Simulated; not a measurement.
## Run report: AlBH6O2, molecular dynamics (part 1 of 4)

AlBH6O2, computed with RKS B3LYP-D4/6-31G*.

It belongs to a series of runs on one base structure; here: dynamics from the highest image of the converged band. Figures and captions count atoms from 1; the log counts them from 0 in places.

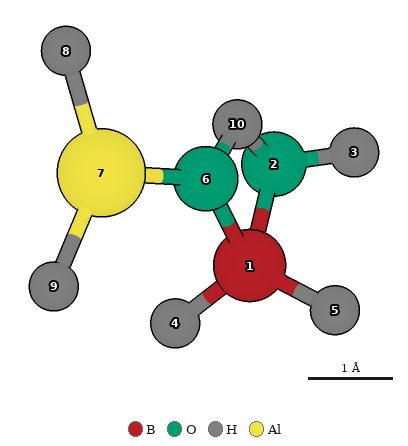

*The input geometry (ball-and-stick view, seen at a tilt; atoms are numbered from 1 in the order of the input). Sticks mark near contacts.*

Bond lengths as drawn: Al–H 1.58 Å, Al–O 1.73 Å, B–H 1.20 Å, B–O 1.57 Å and H–O 0.97 to 1.26 Å.

**Summary**

```json
{"quantity": "outcome", "value": "finished"}
{"quantity": "mean temperature over the second half", "value": "436 K"}
{"quantity": "trajectory", "value": "200 steps, 100 fs"}
{"quantity": "ensemble", "value": "nve"}
{"quantity": "temperature in the input", "value": "100.0 K"}
{"quantity": "time step", "value": "0.5 fs"}
{"quantity": "potential energy (last step)", "value": "−11466.9134 eV"}
{"quantity": "mean-field energy (last step)", "value": "−11466.7262 eV"}
{"quantity": "largest force (length of the vector) (last step)", "value": "0.991 eV/Å"}
{"quantity": "hardware", "value": "2 threads of Intel Xeon (Granite Rapids), 32 GiB of memory available, shared host"}
{"quantity": "wall time", "value": "2.7 min (CPU time 5.1 min)"}
{"quantity": "peak memory", "value": "0.18 GiB"}
```

So short a trajectory is not equilibrated.

**Input file**
```yaml
crystal:
  periodic: [false, false, false]
  atoms:
    - { symbol: B, position_ang: [-0.167107, 0.488049, 0.24758] }
    - { symbol: O, position_ang: [-0.43169, -0.854936, 1.017076] }
    - { symbol: H, position_ang: [-1.377025, -1.071886, 0.991392] }
    - { symbol: H, position_ang: [0.829293, 0.417964, -0.418221] }
    - { symbol: H, position_ang: [-1.170219, 0.912233, -0.26471] }
    - { symbol: O, position_ang: [0.106616, 1.172157, 1.636891] }
    - { symbol: Al, position_ang: [1.161572, 2.390698, 2.269459] }
    - { symbol: H, position_ang: [1.380254, 2.352277, 3.834097] }
    - { symbol: H, position_ang: [1.765915, 3.454489, 1.27333] }
    - { symbol: H, position_ang: [-0.195708, 0.033156, 1.877906] }
basis:
  gaussian: { orbitals: "6-31G*" }
hamiltonian:
  xc: b3lyp
  dispersion: d4
md:
  timestep: 0.5
  n_steps: 200
  ensemble: nve
  temperature: 100.0
  initial_velocities: maxwell_boltzmann
  seed: 8642
```

Run as:
```bash
dft run input.yaml --threads 2 --pin off --max-ram 3072MiB --backend cpu --events-out ev --progress --plain --runs-dir out
```

**The program's output**
```
Engine: dft, x86_64-unknown-linux-gnu
Functional definition: B3LYP
  parameter a0 = 0.2
  parameter ax = 0.72
  parameter ac = 0.81
  exchange = (1 - a0 - ax)*slater_x + ax*b88_x + a0*exact_x
  correlation = (1 - ac)*vwn_rpa_c + ac*lyp_c
812 factors; integrals over basis functions are off by at most 5.3e-4 eV
mean field evaluation 1: about -11460.0037 eV, gradient 6.0e1 eV
mean field evaluation 2: about -11442.9175 eV, gradient 1.1e2 eV
mean field evaluation 4: about -11466.1873 eV, gradient 8.6e0 eV
mean field evaluation 8: about -11466.3322 eV, gradient 7.1e-2 eV
mean field -11466.33217774 eV, -421.3799353728 hartree, gradient 1.4e-5 eV, S^2 0.000000; 0 other end points of the search recorded, 0 dependent functions left out
the calculation of the forces begins
reference -11466.33244805 eV, -421.3799453064 hartree; 20, 20 occupied and 56, 56 virtual orbitals, 812 factors
md step     0: t =     0.00 fs  T =   100.0 K  F+E_penalty+E_count = -11466.57556577 eV  E_kin = 0.103408 eV  conserved = -11466.47215777 eV  (24 SCF iters)
these checks for a lower state are left out or cut short: starts, cluster_reference, orbital_swaps, neighbouring_geometries, increment
812 factors; integrals over basis functions are off by at most 5.3e-4 eV
mean field evaluation 16: about -11466.3087 eV, gradient 4.3e-1 eV
mean field -11466.33028070 eV, -421.3798656578 hartree, gradient 7.7e-6 eV, S^2 0.000000; 0 other end points of the search recorded, 0 dependent functions left out
the calculation of the forces begins
reference -11466.33055103 eV, -421.3798755923 hartree; 20, 20 occupied and 56, 56 virtual orbitals, 812 factors
md step     1: t =     0.50 fs  T =    98.1 K  F+E_penalty+E_count = -11466.57358910 eV  E_kin = 0.101454 eV  conserved = -11466.47213529 eV  (23 SCF iters)
[... from here on the SCF iterations and repeated set-up lines of each step are left out, up to the last step ...]
md step     2: t =     1.00 fs  T =    93.0 K  F+E_penalty+E_count = -11466.56822399 eV  E_kin = 0.096150 eV  conserved = -11466.47207381 eV  (23 SCF iters)
md step     3: t =     1.50 fs  T =    85.5 K  F+E_penalty+E_count = -11466.56043979 eV  E_kin = 0.088455 eV  conserved = -11466.47198511 eV  (22 SCF iters)
md step     4: t =     2.00 fs  T =    77.1 K  F+E_penalty+E_count = -11466.55163091 eV  E_kin = 0.079743 eV  conserved = -11466.47188787 eV  (22 SCF iters)
md step     5: t =     2.50 fs  T =    69.2 K  F+E_penalty+E_count = -11466.54332432 eV  E_kin = 0.071521 eV  conserved = -11466.47180307 eV  (23 SCF iters)
md step     6: t =     3.00 fs  T =    63.0 K  F+E_penalty+E_count = -11466.53685183 eV  E_kin = 0.065104 eV  conserved = -11466.47174818 eV  (22 SCF iters)
md step     7: t =     3.50 fs  T =    59.3 K  F+E_penalty+E_count = -11466.53307679 eV  E_kin = 0.061345 eV  conserved = -11466.47173204 eV  (23 SCF iters)
md step     8: t =     4.00 fs  T =    58.5 K  F+E_penalty+E_count = -11466.53225568 eV  E_kin = 0.060503 eV  conserved = -11466.47175250 eV  (22 SCF iters)
md step     9: t =     4.50 fs  T =    60.2 K  F+E_penalty+E_count = -11466.53407034 eV  E_kin = 0.062273 eV  conserved = -11466.47179783 eV  (23 SCF iters)
md step    10: t =     5.00 fs  T =    63.8 K  F+E_penalty+E_count = -11466.53780769 eV  E_kin = 0.065956 eV  conserved = -11466.47185151 eV  (23 SCF iters)
md step    11: t =     5.50 fs  T =    68.4 K  F+E_penalty+E_count = -11466.54261555 eV  E_kin = 0.070717 eV  conserved = -11466.47189816 eV  (23 SCF iters)
md step    12: t =     6.00 fs  T =    73.3 K  F+E_penalty+E_count = -11466.54774848 eV  E_kin = 0.075821 eV  conserved = -11466.47192698 eV  (23 SCF iters)
md step    13: t =     6.50 fs  T =    78.1 K  F+E_penalty+E_count = -11466.55274156 eV  E_kin = 0.080808 eV  conserved = -11466.47193387 eV  (25 SCF iters)
md step    14: t =     7.00 fs  T =    82.7 K  F+E_penalty+E_count = -11466.55748206 eV  E_kin = 0.085561 eV  conserved = -11466.47192083 eV  (25 SCF iters)
md step    15: t =     7.50 fs  T =    87.3 K  F+E_penalty+E_count = -11466.56218540 eV  E_kin = 0.090291 eV  conserved = -11466.47189443 eV  (24 SCF iters)
md step    16: t =     8.00 fs  T =    92.3 K  F+E_penalty+E_count = -11466.56729874 eV  E_kin = 0.095435 eV  conserved = -11466.47186368 eV  (25 SCF iters)
md step    17: t =     8.50 fs  T =    98.2 K  F+E_penalty+E_count = -11466.57336224 eV  E_kin = 0.101524 eV  conserved = -11466.47183867 eV  (25 SCF iters)
md step    18: t =     9.00 fs  T =   105.4 K  F+E_penalty+E_count = -11466.58085433 eV  E_kin = 0.109025 eV  conserved = -11466.47182895 eV  (24 SCF iters)
md step    19: t =     9.50 fs  T =   114.3 K  F+E_penalty+E_count = -11466.59004726 eV  E_kin = 0.118205 eV  conserved = -11466.47184184 eV  (24 SCF iters)
md step    20: t =    10.00 fs  T =   124.8 K  F+E_penalty+E_count = -11466.60090105 eV  E_kin = 0.129021 eV  conserved = -11466.47187981 eV  (24 SCF iters)
md step    21: t =    10.50 fs  T =   136.4 K  F+E_penalty+E_count = -11466.61303145 eV  E_kin = 0.141094 eV  conserved = -11466.47193744 eV  (25 SCF iters, 3 dispersion substeps)
md step    22: t =    11.00 fs  T =   148.7 K  F+E_penalty+E_count = -11466.62579112 eV  E_kin = 0.153791 eV  conserved = -11466.47200023 eV  (25 SCF iters, 3 dispersion substeps)
md step    23: t =    11.50 fs  T =   161.0 K  F+E_penalty+E_count = -11466.63848979 eV  E_kin = 0.166445 eV  conserved = -11466.47204478 eV  (25 SCF iters, 3 dispersion substeps)
md step    24: t =    12.00 fs  T =   172.8 K  F+E_penalty+E_count = -11466.65073252 eV  E_kin = 0.178686 eV  conserved = -11466.47204623 eV  (25 SCF iters, 3 dispersion substeps)
md step    25: t =    12.50 fs  T =   184.5 K  F+E_penalty+E_count = -11466.66275956 eV  E_kin = 0.190766 eV  conserved = -11466.47199331 eV  (25 SCF iters, 3 dispersion substeps)
md step    26: t =    13.00 fs  T =   197.0 K  F+E_penalty+E_count = -11466.67556796 eV  E_kin = 0.203663 eV  conserved = -11466.47190464 eV  (25 SCF iters, 3 dispersion substeps)
md step    27: t =    13.50 fs  T =   211.6 K  F+E_penalty+E_count = -11466.69059372 eV  E_kin = 0.218762 eV  conserved = -11466.47183137 eV  (25 SCF iters, 3 dispersion substeps)
md step    28: t =    14.00 fs  T =   229.3 K  F+E_penalty+E_count = -11466.70894392 eV  E_kin = 0.237111 eV  conserved = -11466.47183336 eV  (25 SCF iters, 3 dispersion substeps)
md step    29: t =    14.50 fs  T =   250.1 K  F+E_penalty+E_count = -11466.73054334 eV  E_kin = 0.258606 eV  conserved = -11466.47193759 eV  (24 SCF iters, 3 dispersion substeps)
md step    30: t =    15.00 fs  T =   272.4 K  F+E_penalty+E_count = -11466.75378490 eV  E_kin = 0.281672 eV  conserved = -11466.47211339 eV  (25 SCF iters, 3 dispersion substeps)
md step    31: t =    15.50 fs  T =   293.7 K  F+E_penalty+E_count = -11466.77601947 eV  E_kin = 0.303731 eV  conserved = -11466.47228865 eV  (25 SCF iters, 3 dispersion substeps)
md step    32: t =    16.00 fs  T =   311.6 K  F+E_penalty+E_count = -11466.79463713 eV  E_kin = 0.322242 eV  conserved = -11466.47239488 eV  (25 SCF iters, 3 dispersion substeps)
md step    33: t =    16.50 fs  T =   324.6 K  F+E_penalty+E_count = -11466.80809938 eV  E_kin = 0.335698 eV  conserved = -11466.47240110 eV  (25 SCF iters, 3 dispersion substeps)
md step    34: t =    17.00 fs  T =   332.8 K  F+E_penalty+E_count = -11466.81641285 eV  E_kin = 0.344093 eV  conserved = -11466.47231969 eV  (25 SCF iters, 3 dispersion substeps)
md step    35: t =    17.50 fs  T =   337.3 K  F+E_penalty+E_count = -11466.82094706 eV  E_kin = 0.348757 eV  conserved = -11466.47219022 eV  (25 SCF iters, 3 dispersion substeps)
md step    36: t =    18.00 fs  T =   340.2 K  F+E_penalty+E_count = -11466.82382075 eV  E_kin = 0.351760 eV  conserved = -11466.47206032 eV  (25 SCF iters, 3 dispersion substeps)
md step    37: t =    18.50 fs  T =   343.5 K  F+E_penalty+E_count = -11466.82714551 eV  E_kin = 0.355172 eV  conserved = -11466.47197324 eV  (24 SCF iters, 3 dispersion substeps)
md step    38: t =    19.00 fs  T =   348.5 K  F+E_penalty+E_count = -11466.83233359 eV  E_kin = 0.360373 eV  conserved = -11466.47196087 eV  (25 SCF iters, 3 dispersion substeps)
md step    39: t =    19.50 fs  T =   355.4 K  F+E_penalty+E_count = -11466.83959503 eV  E_kin = 0.367558 eV  conserved = -11466.47203687 eV  (25 SCF iters, 3 dispersion substeps)
md step    40: t =    20.00 fs  T =   363.2 K  F+E_penalty+E_count = -11466.84774076 eV  E_kin = 0.375553 eV  conserved = -11466.47218810 eV  (26 SCF iters, 3 dispersion substeps)
md step    41: t =    20.50 fs  T =   369.5 K  F+E_penalty+E_count = -11466.85443078 eV  E_kin = 0.382066 eV  conserved = -11466.47236436 eV  (25 SCF iters, 3 dispersion substeps)
md step    42: t =    21.00 fs  T =   371.8 K  F+E_penalty+E_count = -11466.85699186 eV  E_kin = 0.384511 eV  conserved = -11466.47248124 eV  (25 SCF iters, 3 dispersion substeps)
md step    43: t =    21.50 fs  T =   368.7 K  F+E_penalty+E_count = -11466.85373966 eV  E_kin = 0.381292 eV  conserved = -11466.47244801 eV  (25 SCF iters, 3 dispersion substeps)
md step    44: t =    22.00 fs  T =   360.8 K  F+E_penalty+E_count = -11466.84533470 eV  E_kin = 0.373106 eV  conserved = -11466.47222884 eV  (25 SCF iters, 3 dispersion substeps)
md step    45: t =    22.50 fs  T =   351.4 K  F+E_penalty+E_count = -11466.83523635 eV  E_kin = 0.363330 eV  conserved = -11466.47190595 eV  (25 SCF iters, 3 dispersion substeps)
md step    46: t =    23.00 fs  T =   345.0 K  F+E_penalty+E_count = -11466.82838608 eV  E_kin = 0.356719 eV  conserved = -11466.47166690 eV  (25 SCF iters, 3 dispersion substeps)
md step    47: t =    23.50 fs  T =   345.0 K  F+E_penalty+E_count = -11466.82839185 eV  E_kin = 0.356712 eV  conserved = -11466.47168024 eV  (25 SCF iters, 3 dispersion substeps)
md step    48: t =    24.00 fs  T =   351.1 K  F+E_penalty+E_count = -11466.83505667 eV  E_kin = 0.363105 eV  conserved = -11466.47195135 eV  (25 SCF iters, 3 dispersion substeps)
md step    49: t =    24.50 fs  T =   359.7 K  F+E_penalty+E_count = -11466.84429754 eV  E_kin = 0.371984 eV  conserved = -11466.47231368 eV  (24 SCF iters, 3 dispersion substeps)
md step    50: t =    25.00 fs  T =   365.6 K  F+E_penalty+E_count = -11466.85059564 eV  E_kin = 0.378033 eV  conserved = -11466.47256283 eV  (24 SCF iters, 3 dispersion substeps)
md step    51: t =    25.50 fs  T =   365.0 K  F+E_penalty+E_count = -11466.85006750 eV  E_kin = 0.377475 eV  conserved = -11466.47259206 eV  (24 SCF iters, 3 dispersion substeps)
md step    52: t =    26.00 fs  T =   357.6 K  F+E_penalty+E_count = -11466.84216486 eV  E_kin = 0.369745 eV  conserved = -11466.47242000 eV  (25 SCF iters, 3 dispersion substeps)
md step    53: t =    26.50 fs  T =   345.6 K  F+E_penalty+E_count = -11466.82949114 eV  E_kin = 0.357354 eV  conserved = -11466.47213731 eV  (25 SCF iters, 3 dispersion substeps)
md step    54: t =    27.00 fs  T =   333.2 K  F+E_penalty+E_count = -11466.81644437 eV  E_kin = 0.344597 eV  conserved = -11466.47184725 eV  (25 SCF iters, 3 dispersion substeps)
md step    55: t =    27.50 fs  T =   324.9 K  F+E_penalty+E_count = -11466.80759187 eV  E_kin = 0.335959 eV  conserved = -11466.47163308 eV  (22 SCF iters, 3 dispersion substeps)
md step    56: t =    28.00 fs  T =   323.7 K  F+E_penalty+E_count = -11466.80631852 eV  E_kin = 0.334770 eV  conserved = -11466.47154884 eV  (23 SCF iters, 3 dispersion substeps)
md step    57: t =    28.50 fs  T =   331.0 K  F+E_penalty+E_count = -11466.81394495 eV  E_kin = 0.342329 eV  conserved = -11466.47161589 eV  (23 SCF iters, 3 dispersion substeps)
md step    58: t =    29.00 fs  T =   345.8 K  F+E_penalty+E_count = -11466.82939872 eV  E_kin = 0.357583 eV  conserved = -11466.47181621 eV  (23 SCF iters, 3 dispersion substeps)
md step    59: t =    29.50 fs  T =   365.0 K  F+E_penalty+E_count = -11466.84954448 eV  E_kin = 0.377461 eV  conserved = -11466.47208359 eV  (25 SCF iters, 3 dispersion substeps)
md step    60: t =    30.00 fs  T =   384.8 K  F+E_penalty+E_count = -11466.87026472 eV  E_kin = 0.397954 eV  conserved = -11466.47231073 eV  (25 SCF iters, 3 dispersion substeps)
md step    61: t =    30.50 fs  T =   402.1 K  F+E_penalty+E_count = -11466.88814181 eV  E_kin = 0.415755 eV  conserved = -11466.47238684 eV  (25 SCF iters, 3 dispersion substeps)
md step    62: t =    31.00 fs  T =   415.7 K  F+E_penalty+E_count = -11466.90210875 eV  E_kin = 0.429838 eV  conserved = -11466.47227070 eV  (25 SCF iters, 3 dispersion substeps)
md step    63: t =    31.50 fs  T =   427.4 K  F+E_penalty+E_count = -11466.91397476 eV  E_kin = 0.441922 eV  conserved = -11466.47205238 eV  (25 SCF iters, 3 dispersion substeps)
md step    64: t =    32.00 fs  T =   440.1 K  F+E_penalty+E_count = -11466.92699582 eV  E_kin = 0.455075 eV  conserved = -11466.47192042 eV  (24 SCF iters, 3 dispersion substeps)
md step    65: t =    32.50 fs  T =   455.5 K  F+E_penalty+E_count = -11466.94306523 eV  E_kin = 0.471049 eV  conserved = -11466.47201651 eV  (25 SCF iters, 3 dispersion substeps)
md step    66: t =    33.00 fs  T =   472.3 K  F+E_penalty+E_count = -11466.96065219 eV  E_kin = 0.488348 eV  conserved = -11466.47230452 eV  (25 SCF iters, 3 dispersion substeps)
md step    67: t =    33.50 fs  T =   486.2 K  F+E_penalty+E_count = -11466.97534831 eV  E_kin = 0.502750 eV  conserved = -11466.47259859 eV  (25 SCF iters, 3 dispersion substeps)
md step    68: t =    34.00 fs  T =   493.1 K  F+E_penalty+E_count = -11466.98261267 eV  E_kin = 0.509893 eV  conserved = -11466.47271941 eV  (25 SCF iters, 3 dispersion substeps)
md step    69: t =    34.50 fs  T =   491.1 K  F+E_penalty+E_count = -11466.98048434 eV  E_kin = 0.507872 eV  conserved = -11466.47261219 eV  (25 SCF iters, 3 dispersion substeps)
md step    70: t =    35.00 fs  T =   481.7 K  F+E_penalty+E_count = -11466.97049763 eV  E_kin = 0.498153 eV  conserved = -11466.47234439 eV  (25 SCF iters, 3 dispersion substeps)
md step    71: t =    35.50 fs  T =   468.7 K  F+E_penalty+E_count = -11466.95673388 eV  E_kin = 0.484699 eV  conserved = -11466.47203469 eV  (25 SCF iters, 3 dispersion substeps)
md step    72: t =    36.00 fs  T =   456.7 K  F+E_penalty+E_count = -11466.94400546 eV  E_kin = 0.472214 eV  conserved = -11466.47179115 eV  (25 SCF iters, 3 dispersion substeps)
md step    73: t =    36.50 fs  T =   449.1 K  F+E_penalty+E_count = -11466.93613547 eV  E_kin = 0.464452 eV  conserved = -11466.47168338 eV  (25 SCF iters, 3 dispersion substeps)
md step    74: t =    37.00 fs  T =   447.8 K  F+E_penalty+E_count = -11466.93481818 eV  E_kin = 0.463080 eV  conserved = -11466.47173768 eV  (25 SCF iters, 3 dispersion substeps)
md step    75: t =    37.50 fs  T =   451.8 K  F+E_penalty+E_count = -11466.93918005 eV  E_kin = 0.467241 eV  conserved = -11466.47193859 eV  (25 SCF iters, 3 dispersion substeps)
md step    76: t =    38.00 fs  T =   458.2 K  F+E_penalty+E_count = -11466.94604414 eV  E_kin = 0.473817 eV  conserved = -11466.47222711 eV  (25 SCF iters, 3 dispersion substeps)
md step    77: t =    38.50 fs  T =   462.6 K  F+E_penalty+E_count = -11466.95091481 eV  E_kin = 0.478415 eV  conserved = -11466.47249994 eV  (25 SCF iters, 3 dispersion substeps)
md step    78: t =    39.00 fs  T =   461.3 K  F+E_penalty+E_count = -11466.94964437 eV  E_kin = 0.477016 eV  conserved = -11466.47262843 eV  (25 SCF iters, 3 dispersion substeps)
md step    79: t =    39.50 fs  T =   452.5 K  F+E_penalty+E_count = -11466.94043185 eV  E_kin = 0.467918 eV  conserved = -11466.47251374 eV  (25 SCF iters, 3 dispersion substeps)
md step    80: t =    40.00 fs  T =   438.2 K  F+E_penalty+E_count = -11466.92525523 eV  E_kin = 0.453083 eV  conserved = -11466.47217199 eV  (25 SCF iters, 3 dispersion substeps)
md step    81: t =    40.50 fs  T =   423.3 K  F+E_penalty+E_count = -11466.90949257 eV  E_kin = 0.437714 eV  conserved = -11466.47177810 eV  (25 SCF iters, 3 dispersion substeps)
md step    82: t =    41.00 fs  T =   413.5 K  F+E_penalty+E_count = -11466.89920445 eV  E_kin = 0.427627 eV  conserved = -11466.47157776 eV  (22 SCF iters, 3 dispersion substeps)
md step    83: t =    41.50 fs  T =   411.7 K  F+E_penalty+E_count = -11466.89746264 eV  E_kin = 0.425765 eV  conserved = -11466.47169729 eV  (25 SCF iters, 3 dispersion substeps)
md step    84: t =    42.00 fs  T =   416.3 K  F+E_penalty+E_count = -11466.90248178 eV  E_kin = 0.430446 eV  conserved = -11466.47203628 eV  (25 SCF iters, 3 dispersion substeps)
md step    85: t =    42.50 fs  T =   422.3 K  F+E_penalty+E_count = -11466.90908188 eV  E_kin = 0.436718 eV  conserved = -11466.47236370 eV  (25 SCF iters, 3 dispersion substeps)
md step    86: t =    43.00 fs  T =   425.1 K  F+E_penalty+E_count = -11466.91212682 eV  E_kin = 0.439624 eV  conserved = -11466.47250309 eV  (25 SCF iters, 3 dispersion substeps)
md step    87: t =    43.50 fs  T =   422.4 K  F+E_penalty+E_count = -11466.90926137 eV  E_kin = 0.436838 eV  conserved = -11466.47242296 eV  (25 SCF iters, 3 dispersion substeps)
md step    88: t =    44.00 fs  T =   415.2 K  F+E_penalty+E_count = -11466.90152074 eV  E_kin = 0.429319 eV  conserved = -11466.47220165 eV  (25 SCF iters, 3 dispersion substeps)
md step    89: t =    44.50 fs  T =   406.4 K  F+E_penalty+E_count = -11466.89221742 eV  E_kin = 0.420267 eV  conserved = -11466.47195043 eV  (25 SCF iters, 3 dispersion substeps)
md step    90: t =    45.00 fs  T =   399.8 K  F+E_penalty+E_count = -11466.88522044 eV  E_kin = 0.413458 eV  conserved = -11466.47176290 eV  (23 SCF iters, 3 dispersion substeps)
md step    91: t =    45.50 fs  T =   398.2 K  F+E_penalty+E_count = -11466.88344650 eV  E_kin = 0.411749 eV  conserved = -11466.47169757 eV  (23 SCF iters, 3 dispersion substeps)
md step    92: t =    46.00 fs  T =   402.4 K  F+E_penalty+E_count = -11466.88790039 eV  E_kin = 0.416126 eV  conserved = -11466.47177444 eV  (23 SCF iters, 3 dispersion substeps)
md step    93: t =    46.50 fs  T =   411.4 K  F+E_penalty+E_count = -11466.89735764 eV  E_kin = 0.425386 eV  conserved = -11466.47197116 eV  (25 SCF iters, 3 dispersion substeps)
md step    94: t =    47.00 fs  T =   422.1 K  F+E_penalty+E_count = -11466.90875391 eV  E_kin = 0.436536 eV  conserved = -11466.47221773 eV  (25 SCF iters, 3 dispersion substeps)
md step    95: t =    47.50 fs  T =   431.2 K  F+E_penalty+E_count = -11466.91833233 eV  E_kin = 0.445930 eV  conserved = -11466.47240243 eV  (25 SCF iters, 3 dispersion substeps)
md step    96: t =    48.00 fs  T =   436.1 K  F+E_penalty+E_count = -11466.92339445 eV  E_kin = 0.450983 eV  conserved = -11466.47241144 eV  (25 SCF iters, 3 dispersion substeps)
```
